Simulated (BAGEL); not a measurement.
# C2H4Ge (Ge(CCH)H3) at RI-MP2/aug-cc-pVDZ (density fitting with qzvpp-jkfit)

What is the energy change on altering one bond length of C2H4Ge (Ge(CCH)H3) at RI-MP2/aug-cc-pVDZ (density fitting with qzvpp-jkfit)? 

Program for the calculation: BAGEL 1.2.2.

12 further runs of the same task are left out: 9 that didn't finish, 3 set aside as unsound or not needed.

## Step 1: The molecule

C2H4Ge: 7 atoms, total charge 0, spin state singlet. As SMILES, `[H][Ge]([H])([H])[C]#C`. The shape comes from GFN2-xTB, which is rough for such elements, and wasn't checked as a minimum.

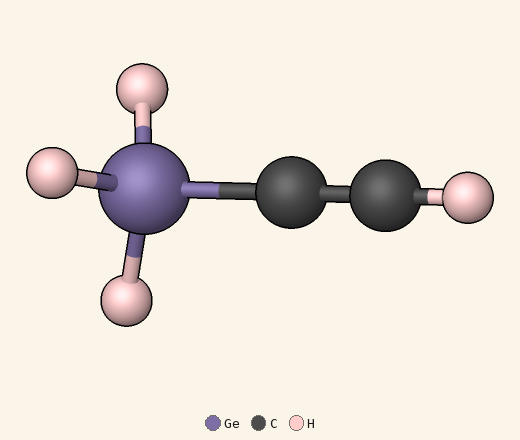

The structure, seen from a chosen angle (germanium purple, carbon dark grey, hydrogen pink).

## Step 2: The energy at RI-MP2/aug-cc-pVDZ (density fitting with qzvpp-jkfit)

Contents of job.json:

```json
{ "bagel": [

{
  "title": "molecule",
  "basis": "aug-cc-pvdz.json",
  "df_basis": "qzvpp-jkfit",
  "angstrom": true,
  "geometry": [
    { "atom": "Ge", "xyz": [       0.003400,       0.010060,      -1.097620 ] },
    { "atom": "C", "xyz": [      -0.003950,       0.001180,       0.792420 ] },
    { "atom": "C", "xyz": [      -0.008540,      -0.017800,       1.995170 ] },
    { "atom": "H", "xyz": [      -0.007790,      -0.026800,       3.048120 ] },
    { "atom": "H", "xyz": [       1.415910,       0.016470,      -1.573760 ] },
    { "atom": "H", "xyz": [      -0.703620,       1.229710,      -1.579890 ] },
    { "atom": "H", "xyz": [      -0.695410,      -1.212820,      -1.584440 ] }
  ]
},

{ "title": "hf" },

{ "title": "mp2", "ncore": 11 }

]}
```

The basis set aug-cc-pVDZ is read from a file made from the Basis Set Exchange's data (not shown).

Command:

```console
$ BAGEL_NUM_THREADS=1 BAGEL job.json > job.out
```

The log of the run:

```text
* using 1 threads per process

  ===============================================================
  ===============================================================

  *** Geometry ***

  { "atom" : "Ge", "xyz" : [      0.006425,      0.019011,     -2.074201 ] },
  { "atom" : "C", "xyz" : [     -0.007464,      0.002230,      1.497457 ] },
  { "atom" : "C", "xyz" : [     -0.016138,     -0.033637,      3.770325 ] },
  { "atom" : "H", "xyz" : [     -0.014721,     -0.050645,      5.760112 ] },
  { "atom" : "H", "xyz" : [      2.675682,      0.031124,     -2.973975 ] },
  { "atom" : "H", "xyz" : [     -1.329649,      2.323815,     -2.985559 ] },
  { "atom" : "H", "xyz" : [     -1.314134,     -2.291898,     -2.994158 ] },

  Number of auxiliary basis functions:      488

  Since a DF basis is specified, we compute 2- and 3-index integrals:
    o Being stored without compression. Storage requirement is 0.054 GB

  Number of basis functions:      118
  Number of electrons      :       48

    * METHOD: MOLECULE                             0.82

  *** RHF ***

  === Nuclear Repulsion ===
   151.9464911245

      * DIIS with orbital gradients will be used.

  === RHF iteration (aug-cc-pvdz.json) ===
      0      -2153.18013718          0.01401318           0.23
      1      -2153.30357499          0.00721771           0.20
      2      -2153.33049725          0.00159085           0.22
      3      -2153.33200675          0.00086953           0.19
      4      -2153.33243555          0.00007252           0.19
      5      -2153.33243955          0.00001253           0.18
      6      -2153.33243968          0.00000211           0.21
      7      -2153.33243968          0.00000045           0.22
      8      -2153.33243968          0.00000011           0.19
      9      -2153.33243968          0.00000004           0.19
     10      -2153.33243968          0.00000001           0.20
     11      -2153.33243968          0.00000001           0.19
    * SCF iteration converged.

    * Permanent dipole moment:
           (   -0.001700,     0.001388,     0.003187) a.u.

    * METHOD: HF                                   3.06

  *** RHF ***

  === Nuclear Repulsion ===
   151.9464911245

      * DIIS with orbital gradients will be used.

  === RHF iteration (aug-cc-pvdz.json) ===
      0      -2153.33243968          0.00000000           0.23
    * SCF iteration converged.

    * Permanent dipole moment:
           (   -0.001700,     0.001388,     0.003187) a.u.

  === DF-MP2 calculation ===

    * freezing 11 orbitals
    * 3-index integral transformation done
    * assembly done

      MP2 correlation energy:   -0.3887630701      0.17

      MP2 total energy:       -2153.7212027521

    * METHOD: MP2                                  0.62

  ===============================================================
```

Wall time 5.1 s (1 thread of Intel Xeon at 2.50GHz (Skylake/Cascade Lake), shared host); peak memory 0.16 GiB.

## Step 3: The distorted shape

Contents of mp2.json:

```json
{ "bagel": [

{
  "title": "molecule",
  "basis": "aug-cc-pvdz.json",
  "df_basis": "qzvpp-jkfit",
  "angstrom": true,
  "geometry": [
    { "atom": "Ge", "xyz": [       0.008908,       0.032836,      -2.540921 ] },
    { "atom": "C", "xyz": [       0.001558,       0.023956,      -0.650881 ] },
    { "atom": "C", "xyz": [      -0.008540,      -0.017800,       1.995170 ] },
    { "atom": "H", "xyz": [      -0.007790,      -0.026800,       3.048120 ] },
    { "atom": "H", "xyz": [       1.421418,       0.039246,      -3.017061 ] },
    { "atom": "H", "xyz": [      -0.698112,       1.252486,      -3.023191 ] },
    { "atom": "H", "xyz": [      -0.689902,      -1.190044,      -3.027741 ] }
  ]
},

{
  "title": "hf"
},

{
  "title": "mp2",
  "ncore": 11
}

]}
```

The basis set aug-cc-pVDZ is read from a file made from the Basis Set Exchange's data (not shown).

Command:

```console
$ BAGEL_NUM_THREADS=1 BAGEL mp2.json > mp2.out
```

The log of the run:

```text
* using 1 threads per process

  ===============================================================
  ===============================================================

  *** Geometry ***

  { "atom" : "Ge", "xyz" : [      0.016834,      0.062051,     -4.801645 ] },
  { "atom" : "C", "xyz" : [      0.002944,      0.045270,     -1.229987 ] },
  { "atom" : "C", "xyz" : [     -0.016138,     -0.033637,      3.770325 ] },
  { "atom" : "H", "xyz" : [     -0.014721,     -0.050645,      5.760112 ] },
  { "atom" : "H", "xyz" : [      2.686091,      0.074164,     -5.701419 ] },
  { "atom" : "H", "xyz" : [     -1.319240,      2.366856,     -5.713003 ] },
  { "atom" : "H", "xyz" : [     -1.303726,     -2.248857,     -5.721601 ] },

  Number of auxiliary basis functions:      488

  Since a DF basis is specified, we compute 2- and 3-index integrals:
    o Being stored without compression. Storage requirement is 0.054 GB

  Number of basis functions:      118
  Number of electrons      :       48

    * METHOD: MOLECULE                             0.76

  *** RHF ***

  === Nuclear Repulsion ===
   130.5267226921

      * DIIS with orbital gradients will be used.

  === RHF iteration (aug-cc-pvdz.json) ===
      0      -2152.69069380          0.01074274           0.22
      1      -2152.68055468          0.01364290           0.17
      2      -2152.85077840          0.00218138           0.19
      3      -2152.85828697          0.00110694           0.18
      4      -2152.85977880          0.00029504           0.20
      5      -2152.85993643          0.00010361           0.20
[... 52 lines of this table left out ...]
     58      -2152.85996227          0.00000001           0.21
     59      -2152.85996227          0.00000001           0.20
    * SCF iteration converged.

    * Permanent dipole moment:
           (   -0.001794,     0.019855,    -0.052224) a.u.

    * METHOD: HF                                  12.91

  *** RHF ***

  === Nuclear Repulsion ===
   130.5267226921

      * DIIS with orbital gradients will be used.

  === RHF iteration (aug-cc-pvdz.json) ===
      0      -2152.85996227          0.00000001           0.21
    * SCF iteration converged.

    * Permanent dipole moment:
           (   -0.001794,     0.019855,    -0.052224) a.u.

  === DF-MP2 calculation ===

    * freezing 11 orbitals
    * 3-index integral transformation done
    * assembly done

      MP2 correlation energy:   -0.3972273445      0.16

      MP2 total energy:       -2153.2571896142

    * METHOD: MP2                                  0.64

  ===============================================================
```

Run time: 15 s. Hardware: 1 thread of Intel Xeon at 2.50GHz (Skylake/Cascade Lake), shared host; peak memory 0.16 GiB.

## Step 4: Summary of results

Level: RI-MP2/aug-cc-pVDZ (density fitting with qzvpp-jkfit), 11 core orbitals frozen.

| quantity | value |
| --- | --- |
| first shape: total energy | -2153.72120 Eh |
| first shape: correlation energy (11 core orbitals frozen) | -388.8 mEh |
| distorted shape: total energy | -2153.25719 Eh |
| distorted shape: correlation energy (11 core orbitals frozen) | -397.2 mEh |
| energy change with the C2–C3 bond stretched from 1.203 to 2.646 Å | 12.626 eV |

One bond (distorted shape) is far stretched, which a spin-restricted single reference describes badly; perturbation theory on it can break down and give far too much correlation. With the C2–C3 bond stretched from 1.203 to 2.646 Å the energy rises by 12.63 eV (1218 kJ/mol). The first shape isn't relaxed at this level, so the change isn't measured from a minimum. A restricted reference can't describe the breaking bond well at this length.
